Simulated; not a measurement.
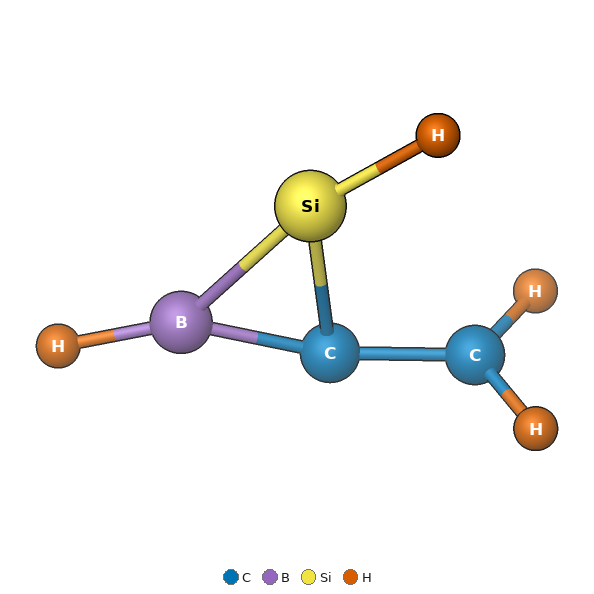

Distant atoms are faded towards the background colour. The species has charge +1 and is a spin singlet. Computed geometry: PBE0-D4/def2-TZVP optimisation. No frequency run is at hand to confirm it as a minimum.

Question: Which symmetry elements does this geometry have?

Answer: It has 1 mirror plane, so the point group is Cs. The group has 2 operations. The geometry is achiral, and symmetry allows a dipole moment.

Time and hardware: the PBE0-D4/def2-TZVP relaxation behind this (8 atoms in its input) needed 19 s of wall time on 2 threads (processor not recorded). The program was a development build.
